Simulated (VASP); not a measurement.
# K: K into a neighbouring K vacancy, part 3 of 5

Wanted: the minimum-energy path in K for this move: K into a neighbouring K vacancy.

VASP 6.6.1; PBEsol; plane waves and PAW (K_pv).

So far. Step 2 (Relax the host): The start already met the threshold, so nothing moved. Step 3 (Relax the start): The run ended after 2 ionic steps, 0.001 eV below its first step, once the forces on the free atoms met EDIFFG = -0.05.

**4. Relax the end**

The end state is relaxed in the same way, so that both ends share their errors.

The input, INCAR:

```
SYSTEM = K
PREC = Normal
ENCUT = 280
EDIFF = 1E-05
NELM = 120
ISMEAR = 1
SIGMA = 0.15
LREAL = Auto
ALGO = Fast
GGA = PS
NBANDS = 222
LORBIT = 11
LWAVE = .FALSE.
LCHARG = .FALSE.
KPAR = 6
IBRION = 2
NSW = 60
ISIF = 2
EDIFFG = -0.05
POTIM = 0.4
MAXMIX = 40
ISYM = 0
```

The input, POSCAR:

```
K
1.0
   15.6900000000      0.0000000000      0.0000000000
    0.0000000000     15.6900000000      0.0000000000
    0.0000000000      0.0000000000     15.6900000000
K
53
Direct
    0.3333313359      0.0011466748     -0.0003016741
    0.6658644297      0.0002951065      0.0008924815
    0.0008459625      0.3358476403      0.0002666252
   -0.0007551435     -0.0001605853      0.3332409196
    0.0001386072     -0.0000382764      0.0002217539
    0.3312035053      0.3343908591     -0.0007326186
    0.3318379111      0.0008129397      0.3350125252
    0.5006284616      0.1668720960      0.1654783680
    0.6703270457      0.3344553966     -0.0014522558
    0.6656728644      0.0001108722      0.3313515218
    0.8335482860      0.1660814894      0.1682297905
    0.0012264559      0.6632105986      0.0000531582
   -0.0020617814      0.3347477858      0.3335476174
    0.1673657176      0.4986422884      0.1689973617
    0.3359083153      0.6653094060      0.0004752264
   -0.0008582568     -0.0000300445      0.6650533627
    0.1690467120      0.1654312562      0.4996225828
    0.3339725722      0.3325078895      0.3330282824
    0.4992815298      0.4998298779      0.1651745792
    0.6661083645      0.6664029409     -0.0004253996
    0.3334055958     -0.0003736166      0.6676267832
    0.4995880230      0.1664924798      0.4991526051
    0.6659955197      0.3317214878      0.3339946270
    0.8318769687      0.4990492589      0.1671245949
    0.6671798259     -0.0005100252      0.6640927141
    0.8338693604      0.1669975315      0.4981996415
    0.0009819274      0.6657729767      0.3318977844
    0.1667886944      0.8331058375      0.1669249510
   -0.0020468426      0.3356433781      0.6658984594
    0.1647040672      0.5007888364      0.4995477321
    0.3337474295      0.6662337688      0.3332571824
    0.5003132860      0.8323815769      0.1675318542
    0.1660676863      0.1655580789      0.8334315263
    0.3339006262      0.3330413265      0.6655672151
    0.5007900390      0.4977561137      0.4986859603
    0.6667170464      0.6649317280      0.3333690175
    0.8332633994      0.8344789544      0.1655005859
    0.4992021587      0.1670913725      0.8302006837
    0.6706182821      0.3324427651      0.6657363480
    0.8344310102      0.4999492265      0.4977317672
    0.8341324759      0.1677570145      0.8327597880
   -0.0003589552      0.6672861499      0.6655082470
    0.1672254794      0.8335873786      0.4991396652
    0.1648921583      0.4997124209      0.8322174349
    0.3346098282      0.6668503319      0.6676635877
    0.5001716022      0.8336684526      0.4990019134
    0.5008515582      0.5022749500      0.8329385754
    0.6659110586      0.6664654727      0.6660531800
    0.8324391596      0.8335094884      0.4996291682
    0.8351674615      0.5000002570      0.8337462230
    0.1678802064      0.8329499606      0.8351647374
    0.4991935064      0.8323029602      0.8328664537
    0.8331871034      0.8315470768      0.8332885981
```

The input, KPOINTS:

```
Automatic mesh
0
Monkhorst-Pack
2 2 2
0 0 0
```

Potentials, in the order of the species: K_pv (PBE family, release 64).

Started as:

```sh
mpirun -np 6 vasp_std
```

Log:

```text
[... set-up lines as in an earlier step ...]
 entering main loop
       N       E                     dE             d eps       ncg     rms          rms(c)
DAV:   1     0.106046292816E+04    0.10605E+04   -0.11870E+05  2360   0.817E+02
DAV:   2    -0.956265275189E+01   -0.10700E+04   -0.10426E+04  2008   0.203E+02
DAV:   3    -0.561207313215E+02   -0.46558E+02   -0.44034E+02  2080   0.286E+01
DAV:   4    -0.582030110399E+02   -0.20823E+01   -0.20557E+01  2008   0.452E+00
DAV:   5    -0.583303915381E+02   -0.12738E+00   -0.12728E+00  2096   0.848E-01    0.935E+00
RMM:   6    -0.581942809804E+02    0.13611E+00   -0.22997E-01  2050   0.727E-01    0.580E+00
RMM:   7    -0.581795091785E+02    0.14772E-01   -0.25102E-01  2056   0.950E-01    0.125E+00
RMM:   8    -0.581776389813E+02    0.18702E-02   -0.37749E-02  2058   0.368E-01    0.333E-01
RMM:   9    -0.581771267994E+02    0.51218E-03   -0.96195E-03  2007   0.192E-01    0.105E-01
RMM:  10    -0.581770445769E+02    0.82222E-04   -0.13080E-03  2050   0.788E-02    0.561E-02
RMM:  11    -0.581769820215E+02    0.62555E-04   -0.49573E-04  2068   0.387E-02    0.354E-02
RMM:  12    -0.581770319075E+02   -0.49886E-04   -0.11317E-04  1960   0.282E-02    0.108E-02
RMM:  13    -0.581770266811E+02    0.52264E-05   -0.28345E-05  1319   0.111E-02
   1 F= -.58177027E+02 E0= -.58214073E+02  d E =-.581770E+02
 curvature:   0.00 expect dE= 0.000E+00 dE for cont linesearch  0.000E+00
 trial: gam= 0.00000 g(F)=  0.133E-02 g(S)=  0.000E+00 ort = 0.000E+00 (trialstep = 0.100E+01)
 search vector abs. value=  0.133E-02
 bond charge predicted
       N       E                     dE             d eps       ncg     rms          rms(c)
DAV:   1    -0.581782681772E+02   -0.12363E-02   -0.81232E-02  1864   0.448E-01    0.122E-02
RMM:   2    -0.581783396887E+02   -0.71511E-04   -0.73267E-04  2064   0.557E-02    0.447E-03
RMM:   3    -0.581783504960E+02   -0.10807E-04   -0.12071E-04  1908   0.252E-02    0.419E-03
RMM:   4    -0.581783519643E+02   -0.14684E-05   -0.20558E-05  1098   0.107E-02
   2 F= -.58178352E+02 E0= -.58215417E+02  d E =-.132528E-02
[...]
3 F= -.58182179E+02 E0= -.58219289E+02  d E =-.515240E-02
 curvature:  -2.90 expect dE=-0.282E-02 dE for cont linesearch -0.279E-02
 ZBRENT: increasing intervall
 opt :  10.0000  next Energy=   -58.188210 (dE=-0.112E-01)
 bond charge predicted
       N       E                     dE             d eps       ncg     rms          rms(c)
DAV:   1    -0.581862656305E+02   -0.40906E-02   -0.29298E+00  1824   0.269E+00    0.720E-02
RMM:   2    -0.581887369806E+02   -0.24714E-02   -0.25752E-02  2066   0.329E-01    0.316E-02
RMM:   3    -0.581891259971E+02   -0.38902E-03   -0.40189E-03  2064   0.147E-01    0.322E-03
RMM:   4    -0.581892009158E+02   -0.74919E-04   -0.73555E-04  2031   0.643E-02    0.649E-03
RMM:   5    -0.581892183818E+02   -0.17466E-04   -0.18350E-04  1864   0.324E-02    0.114E-02
RMM:   6    -0.581892209454E+02   -0.25636E-05   -0.37199E-05  1160   0.147E-02
   4 F= -.58189221E+02 E0= -.58226420E+02  d E =-.121943E-01
 curvature:  -6.26 expect dE=-0.520E-02 dE for cont linesearch -0.506E-02
 trial: gam=-0.15557 g(F)=  0.830E-03 g(S)=  0.000E+00 ort = 0.104E-02 (trialstep = 0.280E+01)
 search vector abs. value=  0.540E-03
 reached required accuracy - stopping structural energy minimisation
```

Elapsed: 9.5 min, on 6 MPI ranks of Intel Xeon Platinum 8259CL at 2.50GHz (Skylake/Cascade Lake), shared host; peak memory 7.8 GiB.

From OUTCAR (step 4):

```text
 Found      4 irreducible k-points:

   NELECT =     371.0000    total number of electrons

 E-fermi :  -1.1800

 k-point     1 :       0.2500    0.2500    0.2500
  band No.  band energies     occupation
    ...
    181      -1.3796      2.06795
    182      -1.3603      2.07075
    183      -1.3586      2.07053
    184      -1.3551      2.06981
    185      -1.3021      1.98698
    186      -1.0968      0.20230
    187      -1.0953      0.19267
    188      -1.0927      0.17649
    189      -1.0752      0.08099
    190      -1.0746      0.07844
    ...

 k-point     2 :      -0.2500    0.2500    0.2500
  band No.  band energies     occupation
    ...
    181      -1.3781      2.06844
    182      -1.3609      2.07080
    183      -1.3591      2.07060
    184      -1.3544      2.06961
    185      -1.3021      1.98696
    186      -1.0956      0.19476
    187      -1.0934      0.18089
    188      -1.0906      0.16348
    189      -1.0763      0.08613
    190      -1.0754      0.08179
    ...

  Total       -1.3006761     -1.2750258     -1.2801307      0.0040485      0.0178218      0.0113098
  in kB       -0.5395242     -0.5288844     -0.5310019      0.0016793      0.0073925      0.0046914
  external PRESSURE =      -0.5331368 kB  Pullay stress =       0.0000000 kB

 POSITION                                       TOTAL-FORCE (eV/Angst)
 -----------------------------------------------------------------------------------
      5.22156      0.02488      0.00629        -0.017399      0.017205      0.023444
     10.44945      0.00419      0.00706         0.004210     -0.002266     -0.014131
      0.02008      5.25353      0.01498         0.018654     -0.032182      0.022082
      0.00069      0.00544      5.21852         0.025300      0.018090     -0.019073
      0.00852      0.00919      0.00767         0.015636      0.016549      0.017911
      5.19405      5.23435     15.68589        -0.006416     -0.026038      0.017761
      5.20324      0.01863      5.23791        -0.010109      0.013080     -0.035546
      7.86130      2.62034      2.59564         0.015433      0.003343     -0.000680
     10.50671      5.24368     15.66634        -0.018739     -0.007695     -0.000810
     10.44645     15.68991      5.20435         0.004558     -0.002609      0.011834
     13.06919      2.60878      2.63505        -0.022487      0.005827     -0.008717
      0.01801     10.41240      0.00405        -0.005895      0.013552      0.004236
     15.67435      5.23880      5.22473         0.031614     -0.028596     -0.020482
      2.62696      7.83569      2.64748         0.001770      0.027544     -0.008691
      5.26229     10.44132      0.00693        -0.015572      0.006839     -0.002606
     15.67803     15.68729     10.43827         0.002072     -0.006325      0.006591
      2.64163      2.60301      7.85053        -0.017595      0.011500      0.025921
      5.22895      5.20770      5.21601        -0.024676     -0.020289     -0.020583
      7.83908      7.83916      2.59517         0.010712     -0.004177      0.008077
     10.45424     10.45628     15.68479         0.004084      0.000754      0.002150
      5.23139     15.68192     10.47301         0.002477     -0.003393     -0.005095
      7.84142      2.61290      7.83605         0.003701      0.002758      0.007454
     10.45076      5.20739      5.23665         0.002280      0.006086     -0.006003
     13.05216      7.83518      2.62231         0.002014      0.006627     -0.000850
     10.46737     15.68358     10.42594        -0.000799      0.003027      0.012458
     13.08184      2.61702      7.82018        -0.003487     -0.004884      0.007242
      0.00987     10.45158      5.20923        -0.009588      0.008844      0.003604
      2.61863     13.06170      2.61691         0.004463     -0.024318     -0.003377
     15.66498      5.25913     10.44627         0.011624     -0.011983     -0.002842
      2.59072      7.85626      7.84025         0.013285     -0.001753      0.002153
      5.23722     10.45254      5.23163         0.002669     -0.001525      0.006906
      7.84894     13.06073      2.62810        -0.002376      0.002043     -0.003082
      2.60390      2.60164     13.06432        -0.004196      0.007796     -0.028234
      5.23666      5.23002     10.44439        -0.003411      0.009272      0.001745
      7.85672      7.81658      7.82993        -0.002640      0.012531      0.008467
     10.46010     10.43610      5.23012        -0.002980      0.008914     -0.001223
     13.07437     13.08595      2.59773         0.000405     -0.013272      0.002550
      7.83807      2.62399     13.03249         0.010600      0.004094      0.014345
[...]
-----------------------------------------------------------------------------------
    total drift:                                0.003680      0.003020      0.019388

  FREE ENERGIE OF THE ION-ELECTRON SYSTEM (eV)
  ---------------------------------------------------
  free  energy   TOTEN  =       -58.1892209454 eV

  energy  without entropy=      -58.3008188807  energy(sigma->0) =      -58.22642026

 total charge
# of ion       s       p       d       tot
------------------------------------------
    1        0.149   6.006   0.011   6.166
    2        0.149   6.013   0.012   6.174
    3        0.150   6.007   0.011   6.167
    4        0.150   6.006   0.011   6.167
    5        0.149   6.006   0.011   6.166
    6        0.149   6.006   0.011   6.166
    7        0.150   6.006   0.011   6.167
    8        0.153   6.011   0.011   6.176
    9        0.150   6.013   0.012   6.175
   10        0.150   6.014   0.012   6.177
   11        0.154   6.012   0.011   6.176
   12        0.150   6.013   0.012   6.176
   13        0.150   6.007   0.011   6.168
   14        0.154   6.012   0.011   6.177
   15        0.150   6.014   0.012   6.176
   16        0.149   6.013   0.012   6.175
   17        0.153   6.011   0.011   6.176
   18        0.150   6.007   0.011   6.167
   19        0.150   6.015   0.012   6.177
   20        0.151   6.014   0.012   6.178
   21        0.150   6.014   0.012   6.176
   22        0.151   6.015   0.012   6.178
   23        0.151   6.014   0.012   6.177
   24        0.151   6.015   0.012   6.178
   25        0.150   6.013   0.012   6.176
   26        0.151   6.015   0.012   6.178
   27        0.150   6.014   0.012   6.176
   28        0.153   6.011   0.011   6.175
   29        0.150   6.014   0.012   6.176
   30        0.150   6.015   0.012   6.177
   31        0.150   6.014   0.012   6.176
   32        0.150   6.014   0.012   6.177
   33        0.153   6.011   0.011   6.175
   34        0.150   6.013   0.012   6.175
   35        0.151   6.013   0.012   6.176
   36        0.151   6.014   0.012   6.177
   37        0.150   6.014   0.012   6.176
[...]
--------------------------------------------------
tot          7.989 318.656   0.630 327.275

[... 6 parts as in an earlier step ...]

[... 4 further parts left out ...]
```

Step by step:

```csv
step,energy less that of the first step (eV),largest force (eV/Å)
1,0.0000,0.0598
2,-0.0013,0.0565
3,-0.0052,0.0524
4,-0.0122,0.0473
```

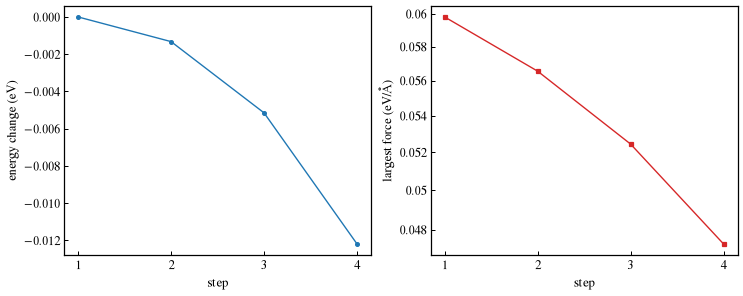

Energy and largest force along the relaxation.

The atoms that moved most (Å):

```csv
atom,dx,dy,dz,length
K13,0.017,-0.013,-0.009,0.023
K3,0.007,-0.016,0.011,0.020
K7,-0.003,0.006,-0.018,0.020
K4,0.013,0.008,-0.010,0.018
K17,-0.011,0.007,0.011,0.017
K18,-0.011,-0.009,-0.009,0.017
K1,-0.008,0.007,0.011,0.015
K6,-0.003,-0.012,0.007,0.015
```

Numbers from this step:

```yaml
electronic_cycles: 28
free_energy_toten: -58.1892 eV
energy_at_zero_smearing: -58.2264 eV
fermi_energy: -1.18 eV
```

The run ended after 4 ionic steps, 0.012 eV below its first step, once the forces on the free atoms met EDIFFG = -0.05.

(Part 3 of 5 ends here.)

[Lines on the potential files, build, host, timing and source positions are cut from VASP's logs without a mark.]

[Logs are printed without paths, hosts, clocks, repeated set-up lines and the standing remarks that a program may print on its own settings, such as how far it seeks lower states.]

[Hosts, paths, dates, database ids (printed as entryN), source tags and the programs' standing remarks are cut or masked in the printed files.]

[Runs that stopped without an error message from VASP are left out.]
